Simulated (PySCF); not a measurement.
## Run report: C2H8AlN, excited-state calculation

- system: C2H8AlN
- method: TDDFT PBE0/def2-SVPD, vertical, gas phase, core orbitals frozen in the response (PySCF 2.14.0)

The geometry comes from this level: GFN2-xTB.

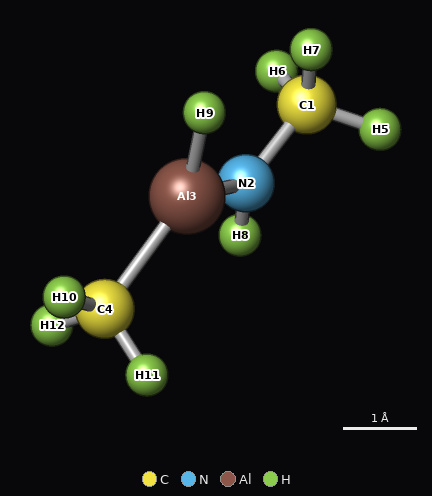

*The input geometry (ball-and-stick view, seen at a tilt; atoms are numbered from 1 in the order of the input). Sticks mark near contacts.*

Bond lengths as drawn: Al–C 1.99 Å, Al–H 1.54 Å, Al–N 1.79 Å, C–H 1.09 to 1.10 Å, C–N 1.46 Å and H–N 1.02 Å.

Input file
```
{"job": {"kind": "uv", "xc": "PBE0", "basis": "def2-SVPD", "nstates": 6, "ntriplets": 2}, "charge": 0, "multiplicity": 1}
C      2.269566    -0.065064     0.262602
N      0.851407    -0.069879     0.607952
Al    -0.572853     0.094514    -0.460021
C     -2.448350     0.040717     0.192470
H      2.798064     0.768478     0.737186
H      2.759399    -0.997717     0.561768
H      2.360703     0.041073    -0.818710
H      0.740230    -0.176994     1.612816
H     -0.243215     0.280183    -1.955124
H     -3.171534    -0.040131    -0.625446
H     -2.719073     0.935051     0.763788
H     -2.623145    -0.810917     0.859410
```

The first line tells a small driver script what to run in PySCF; the rest is the geometry in Å.

Launched with:
```bash
OMP_NUM_THREADS=1 python <driver script> task.json out
```

Log
```
coarse grid: 9824 points
cycle   1  E = -377.6730748312  dE = -3.071e-02  |g| = 5.017e-01  |ddm| = 4.288e+00
cycle   2  E = -377.6101895959  dE =  6.289e-02  |g| = 7.156e-01  |ddm| = 1.289e+00
cycle   3  E = -377.7354532519  dE = -1.253e-01  |g| = 9.617e-02  |ddm| = 7.245e-01
cycle   4  E = -377.7375190657  dE = -2.066e-03  |g| = 2.926e-02  |ddm| = 1.195e-01
cycle   5  E = -377.7377355163  dE = -2.165e-04  |g| = 4.145e-03  |ddm| = 3.570e-02
cycle   6  E = -377.7377404277  dE = -4.911e-06  |g| = 9.768e-04  |ddm| = 7.656e-03
final grid: 88280 points
cycle   7  E = -377.7861092077  dE = -1.549e-05  |g| = 7.074e-03  |ddm| = 5.545e-02
cycle   8  E = -377.7860995038  dE =  9.704e-06  |g| = 9.513e-03  |ddm| = 1.689e-02
cycle   9  E = -377.7861218081  dE = -2.230e-05  |g| = 1.053e-03  |ddm| = 9.460e-03
cycle  10  E = -377.7861220599  dE = -2.517e-07  |g| = 1.321e-04  |ddm| = 1.059e-03
cycle  11  E = -377.7861220639  dE = -4.056e-09  |g| = 3.606e-05  |ddm| = 2.465e-04
cycle  12  E = -377.7861220642  dE = -3.106e-10  |g| = 1.309e-05  |ddm| = 5.802e-05
```

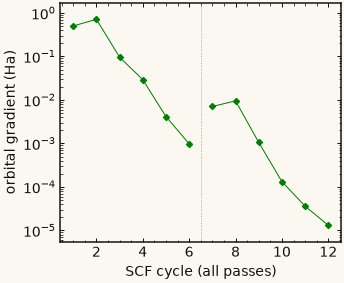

*Convergence of the self-consistent field: orbital gradient against the SCF cycle. The dotted line marks the change from a coarse to the final integration grid.*

The first 6 cycles use a coarse grid, the final grid takes over at cycle 7, and the field converges after 12 cycles in all.

```
converged SCF energy = -377.7861220642

Static polarisability (au): isotropic 63.064, principal 52.543 58.291 78.359

Singlet excitations
state   eV       nm        f      main configurations
  1   5.5667    222.7   0.11706   H->L 0.98
  2   5.6775    218.4   0.03035   H->L+1 0.93
  3   6.1360    202.1   0.00197   H-1->L 0.99
  4   6.4614    191.9   0.00675   H->L+2 0.93
  5   7.0195    176.6   0.06116   H-1->L+1 0.97
  6   7.1153    174.3   0.00018   H->L+4 0.62, H->L+3 0.34

Triplet excitations (Tamm-Dancoff, eV): 4.5443 5.3684
```

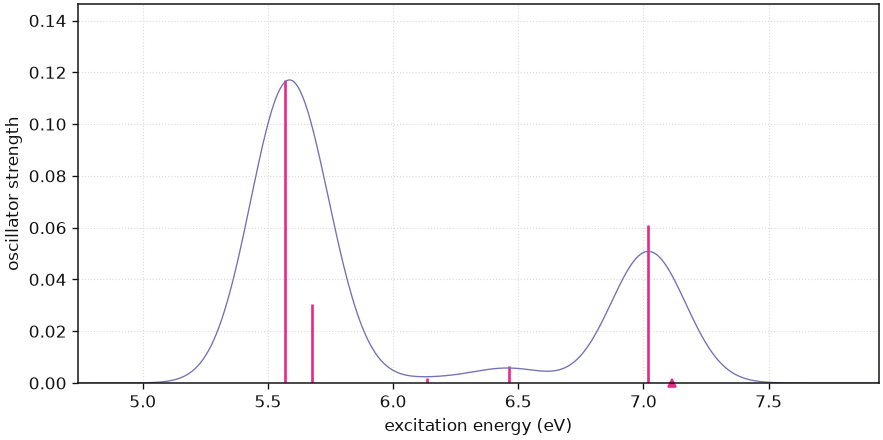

*Computed excitations as sticks (degenerate states added up, dark ones marked on the axis), with a Gaussian envelope of 0.35 eV full width at half maximum, scaled to the tallest.*

Of the 6 states the lowest lies at 5.57 eV (f = 0.117); the strongest line is at 5.57 eV, or 223 nm (f = 0.117).

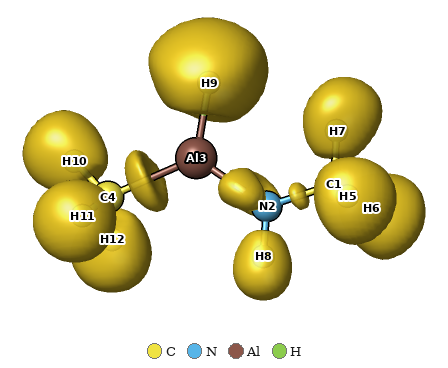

*Isosurface of the electron localisation function at 0.85 (yellow), seen at a tilt. Core shells and regions of very low density are left out.*

Al–N (1.79 Å): the ELF peaks at about 0.90 in the valence shell of N, 0.7 Å from its nucleus, and is about 0.60 at the midpoint.

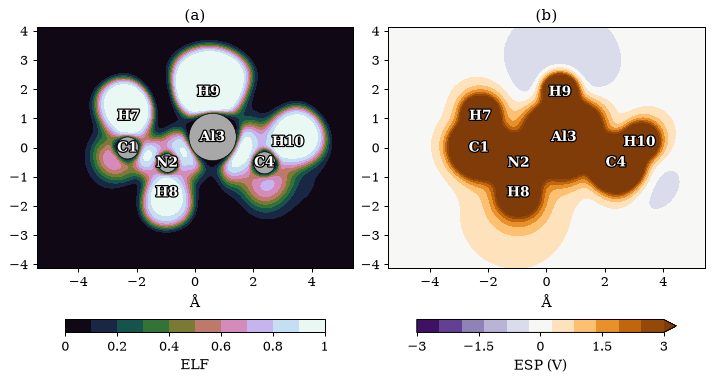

*(a) electron localisation function; (b) electrostatic potential on the plane of atoms N2, Al3 and C4. Grey discs, where drawn, cover atomic cores.*

C–N (1.46 Å): the ELF peaks at about 0.95 between the atoms (a shared electron pair). Al–N (1.79 Å): the ELF peaks at about 0.90 in the valence shell of N, 0.7 Å from its nucleus, and is about 0.60 at the midpoint. C–Al (1.99 Å): the ELF peaks at about 0.95 between the atoms (a polar covalent bond). N–H (1.02 Å): the ELF climbs to about 1 towards the hydrogen, as it does in any bond to H (a covalent bond by its length). C–H (1.09 Å): the ELF climbs to about 1 towards the hydrogen; a covalent bond by its length.

Key numbers

| quantity | value |
| --- | --- |
| outcome | converged |
| total energy | −377.786122 hartree |
| HOMO | −6.72 eV |
| LUMO | −0.26 eV |
| dipole moment | 1.12 D |
| mean polarisability | 63.06 a.u. |
| lowest singlet excitation | 5.57 eV |
| hardware | 1 CPU thread, shared host |
| wall time | 12 s |
| peak memory | 0.6 GiB |

Hardware used: one thread of Arm Neoverse V1. The machine was shared with other jobs.
